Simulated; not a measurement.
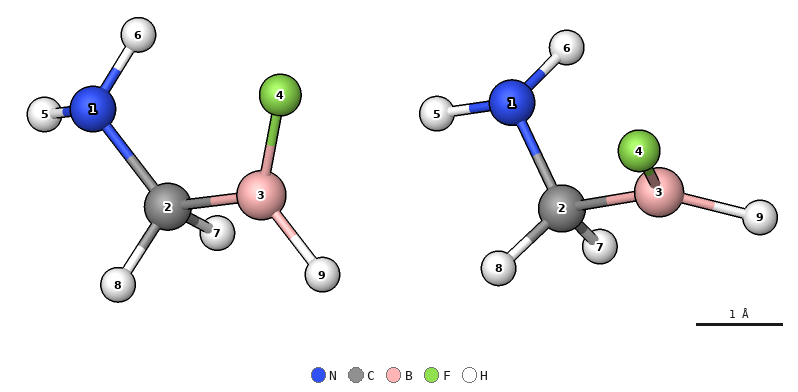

Two geometries of CH₅BFN, drawn at one scale. One is the start of a relaxation, the other its converged end. Style: ball-and-stick. Shown from a free direction.

Theory: RKS PBE0-D4/def2-SVP. (no spin polarisation; force threshold 0.015 eV/Å; at most 40 steps)

**Which geometry has the lower energy?**

The left one is the relaxed one. The run was meant to prepare an end point of a later path (torsion) calculation, from a guessed geometry; whether the relaxed structure still is that end point isn't judged here. The largest move after the best rigid fit is that of F4, 1.07 Å. By element the largest moves are F 1.07 Å, H 0.97 Å, N 0.26 Å, C 0.09 Å, B 0.06 Å. Near-neighbour distances that change, for instance: N1–H5 1.078 → 1.016 Å, N1–H6 1.067 → 1.017 Å, N1–C2 1.395 → 1.443 Å, B3–H9 1.243 → 1.213 Å. Bond angles that change, for instance: N1–C2–H7 109.3° → 116.4°, B3–C2–H7 110.1° → 104.0°, N1–C2–B3 109.8° → 115.4°. Among other motions, groups turn about C2–B3 by about 70°, N1–C2 by about 20°. The energy falls by 49.2 kJ/mol in 11 accepted moves (12 points after the start). Largest force component: 3.6 eV/Å at the start, 0.008 eV/Å at the end. The line search rejected the trial step at point 10 of the run, counted from 0. The run took about 40 core-seconds on a shared host.
